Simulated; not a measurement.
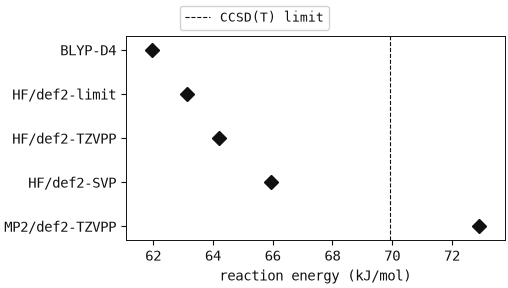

Electronic reaction energy of CH₆GeO₃ ([CH3][Ge]([OH])([OH])[OH]) + AlHSF₂ ([F][Al]([F])[SH]) → CH₃AlF₂S (C[S][Al]([F])[F]) + GeH₄O₃ ([OH][GeH]([OH])[OH]) (SMILES in brackets) at several levels (functionals in def2-TZVPP unless a basis is named), isolated molecules at PBE0-D4 triple-zeta geometries, minima by their frequencies, no zero-point or thermal terms. The line is frozen-core CCSD(T) at the basis limit (MP2 extrapolated from triple and quadruple zeta, plus CCSD(T) less MP2 in a smaller set). The distance of HF/def2-SVP and MP2/def2-TZVPP to the limit includes basis error.

What do zero-point energy and temperature add?

Zero-point change 2.9 kJ/mol; at 298.15 K and 1 bar the CCSD(T) limit plus thermal terms gives an enthalpy of reaction of 72.3 and a free energy of 68.0 kJ/mol (harmonic PBE0-D4 modes, ideal gas).

Give the values.

| level | kJ/mol | less CCSD(T) limit |
| --- | --- | --- |
| BLYP-D4 | 62.0 | −8.0 |
| HF/def2-limit | 63.1 | −6.8 |
| HF/def2-TZVPP | 64.2 | −5.7 |
| HF/def2-SVP | 65.9 | −4.0 |
| MP2/def2-TZVPP | 72.9 | 3.0 |
| CCSD(T) limit | 69.9 | 0.0 |

Note: no scalar relativity up to krypton; outer-core shells are correlated without core-valence functions, which makes the correlated values less sure; one conformer of each flexible molecule.
